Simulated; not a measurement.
**One shape, several levels: NH+ (SMILES [NH+])**

Wanted: a comparison of 6 runs (UPBE0/3-21G, U-r2SCAN0/6-311G**, USVWN5/6-311G**, RPA@PBE/6-311G**, UCCSD/3-21G, UCCSD/6-311G**) of NH+. 

The calculation is run with an electronic-structure code.

**1. The structure to begin with**

The species is NH+ (2 atoms), meant as a doublet with charge +1. SMILES: `[NH+]`. The H2–N1 distance was set to 1.639 Å, away from the relaxed value.

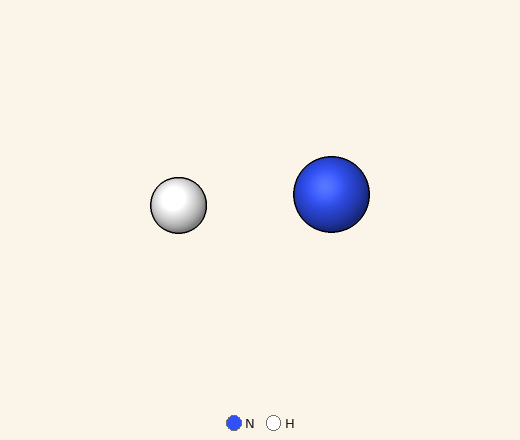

Viewed from a chosen angle; nitrogen blue, hydrogen white.

**2. A single-point energy at UPBE0/3-21G (run 1)**

run.yaml

```yaml
crystal:
  periodic: [false, false, false]
  atoms:
    - symbol: N
      position_ang: [0.000000, 0.000000, -0.546350]
    - symbol: H
      position_ang: [0.000000, 0.000000, 1.092650]
basis:
  gaussian: {orbitals: 3-21G.json}
total_charge: 1
magnetization: {spin_polarized: true, initial_magnetization: 1}
hamiltonian: {xc: pbe0}
accuracy: high
```

The basis set 3-21G is read from a file made from the Basis Set Exchange's data (not shown).

Command:

```bash
$ dft run run.yaml --threads 1 --pin off --max-ram 2610MiB --events-out events.jsonl --progress --plain --runs-dir runs
```

The program printed:

```text
Warning: RAYON_NUM_THREADS=1 ignored (pool sized by the plan → 1); use --threads N
Functional definition: PBE0
  name "PBE0"
  parameter a = 0.25
  parameter kappa = 0.804
  parameter beta = 0.06672455060314922
  exchange = (1 - a)*pbe_x(kappa = kappa, mu = beta*pi^2/3) + a*exact_x
  correlation = pbe_c(beta = beta)
208 factors; integrals over basis functions are off by at most 1.2e-8 eV
mean field evaluation 1: about -1475.3042 eV, gradient 1.8e1 eV
mean field evaluation 2: about -1472.8587 eV, gradient 2.6e1 eV
mean field evaluation 4: about -1477.5897 eV, gradient 5.6e-1 eV
mean field evaluation 8: about -1477.5966 eV, gradient 3.2e-2 eV
mean field evaluation 16: about -1477.5967 eV, gradient 7.6e-6 eV
mean field evaluation 32: about -1477.8411 eV, gradient 1.9e-4 eV
mean field evaluation 64: about -1477.8411 eV, gradient 7.5e-7 eV
mean field -1477.84107489 eV, -54.3096577856 hartree, gradient 1.7e-8 eV, S^2 1.338190; 6 other end points of the search recorded, 0 dependent functions left out
reference -1477.84107564 eV, -54.3096578131 hartree; 4, 3 occupied and 7, 8 virtual orbitals, 208 factors
Total energy: -1477.84107564 eV, -54.3096578131 hartree
```

Wall time 1.1 s (1 thread of Arm Neoverse V1, shared host).

**3. A single-point energy at U-r2SCAN0/6-311G(d,p) (run 2)**

in.yaml

```yaml
basis:
  gaussian:
    orbitals: 6-311G_st__st_.json
crystal:
  periodic: [false, false, false]
  atoms:
    - symbol: "N"
      position_ang: [0.000000, 0.000000, -0.546350]
    - symbol: H
      position_ang: [0.000000, 0.000000, 1.092650]
total_charge: 1
magnetization:
  spin_polarized: true
  initial_magnetization: 1
hamiltonian:
  xc: {name: r2SCAN0}
accuracy: high
```

The basis set 6-311G** is read from a file made from the Basis Set Exchange's data (not shown).

Command:

```bash
$ dft run in.yaml --threads 1 --pin off --max-ram 2610MiB --events-out events.jsonl --progress --plain --runs-dir runs
```

The program printed:

```text
Warning: RAYON_NUM_THREADS=1 ignored (pool sized by the plan → 1); use --threads N
Functional definition: r2SCAN0
  name "r2SCAN0"
[... 1 set-up line as earlier in the session ...]
  parameter k0 = 0.174
  parameter k1 = 0.065
  parameter a1 = 4.9479
  exchange = (1 - a)*r2scan_x(k0 = k0, k1 = k1, a1 = a1) + a*exact_x
  correlation = r2scan_c
361 factors; integrals over basis functions are off by at most 1.2e-8 eV
mean field evaluation 1: about -1483.9798 eV, gradient 2.0e1 eV
mean field evaluation 2: about -1482.6442 eV, gradient 2.4e1 eV
mean field evaluation 4: about -1486.4041 eV, gradient 6.0e-1 eV
mean field evaluation 8: about -1486.4317 eV, gradient 1.6e-1 eV
mean field evaluation 16: about -1486.4338 eV, gradient 4.1e-4 eV
mean field evaluation 32: about -1486.8511 eV, gradient 4.2e-3 eV
mean field evaluation 64: about -1486.3579 eV, gradient 1.1e-4 eV
mean field -1486.85107614 eV, -54.6407692242 hartree, gradient 6.6e-8 eV, S^2 1.472657; 7 other end points of the search recorded, 0 dependent functions left out
reference -1486.85107685 eV, -54.6407692503 hartree; 4, 3 occupied and 20, 21 virtual orbitals, 361 factors
Total energy: -1486.85107685 eV, -54.6407692503 hartree
```

Wall time 4.5 s (1 thread of Arm Neoverse V1, shared host); peak memory 0.11 GiB.

Runs 3 to 4 aren't shown in full; the table further down has their settings and results.

**4. The energy at UCCSD/3-21G (run 5)**

in.yaml

```yaml
crystal:
  periodic: [false, false, false]
  atoms:
    - {symbol: "N", position_ang: [0.000000, 0.000000, -0.546350]}
    - {symbol: H, position_ang: [0.000000, 0.000000, 1.092650]}
basis:
  gaussian:
    orbitals: 3-21G.json
total_charge: 1
magnetization:
  spin_polarized: true
  initial_magnetization: 1
correlation:
  method: ccsd
  frozen_orbitals: {H: 0, "N": 1}
accuracy: high
scf:
  omitted_lower_state_checks: [cluster_reference, increment]
```

The basis set 3-21G is read from a file made from the Basis Set Exchange's data (not shown).

Command:

```bash
$ dft run in.yaml --threads 1 --pin off --max-ram 2610MiB --events-out events.jsonl --progress --plain --runs-dir runs
```

The program printed:

```text
Warning: RAYON_NUM_THREADS=1 ignored (pool sized by the plan → 1); use --threads N
[... 20 lines left out ...]
1 core orbitals not correlated: weight in the atoms' cores, before any rotation towards them, 1.000 or more for the frozen orbitals, at most 0.000 for the correlated occupied ones
[... 56 lines left out ...]
WARN: these amplitudes may be one of several solutions (largest doubles amplitude 0.51, level shift 0.00 eV)
Total energy: -1475.16620376 eV, -54.2113580844 hartree
Checks for a lower state left out: cluster_reference, increment
```

Wall time 0.38 s (1 thread of Arm Neoverse V1, shared host).

**5. The energy at UCCSD/6-311G(d,p) (run 6)**

input.yaml

```yaml
crystal:
  periodic: [false, false, false]
  atoms:
    - {symbol: "N", position_ang: [0.000000, 0.000000, -0.546350]}
    - {symbol: H, position_ang: [0.000000, 0.000000, 1.092650]}
basis:
  gaussian: {orbitals: 6-311G_st__st_.json}
accuracy: high
correlation: {method: ccsd, frozen_orbitals: {H: 0, "N": 1}}
scf: {omitted_lower_state_checks: [cluster_reference, increment]}
total_charge: 1
magnetization: {spin_polarized: true, initial_magnetization: 1}
```

The basis set 6-311G** is read from a file made from the Basis Set Exchange's data (not shown).

Command:

```bash
$ dft run input.yaml --threads 1 --pin off --max-ram 2610MiB --events-out events.jsonl --progress --plain --runs-dir runs
```

The program printed:

```text
Warning: RAYON_NUM_THREADS=1 ignored (pool sized by the plan → 1); use --threads N
[... 20 lines left out ...]
1 core orbitals not correlated: weight in the atoms' cores, before any rotation towards them, 1.000 or more for the frozen orbitals, at most 0.000 for the correlated occupied ones
[... 45 lines left out ...]
Total energy: -1484.45750906 eV, -54.5528072566 hartree
Checks for a lower state left out: cluster_reference, increment
```

Run time: 0.75 s. Hardware: 1 thread of Arm Neoverse V1, shared host.

**6. The series**

```csv
run,level,frozen core orbitals,energy (Eh),⟨S²⟩,wall time
1,UPBE0/3-21G,–,-54.309658,1.338,1.1 s
2,U-r2SCAN0/6-311G**,–,-54.640769,1.473,4.5 s
3,USVWN5/6-311G**,–,-54.192941,1.236,1.2 s
4,RPA@PBE/6-311G**,1,-54.639079,1.329,3.9 s
5,UCCSD/3-21G,1,-54.211358,1.588,0.38 s
6,UCCSD/6-311G**,1,-54.552807,1.677,0.75 s
```

**7. Results**

```
                                         quantity         value
                              run 6: total energy  -54.55281 Eh
run 6: correlation energy (1 core orbital frozen)    -112.5 mEh
         run 6: ⟨S²⟩ of the reference determinant         1.677
                             run 6: T1 diagnostic         0.190
```

**Reading.** Totals of different functionals can't be ranked against each other. In runs 5, 6 the T1 diagnostic is large, so a single reference may not serve. Spin contamination of the reference: run 6 ⟨S²⟩ = 1.68, run 5 ⟨S²⟩ = 1.59, run 2 ⟨S²⟩ = 1.47, run 1 ⟨S²⟩ = 1.34, run 4 ⟨S²⟩ = 1.33, run 3 ⟨S²⟩ = 1.24. Values this far off mean a mixture of spin states, so those rows aren't the state named. All runs together took 12 s, the longest 4.5 s.
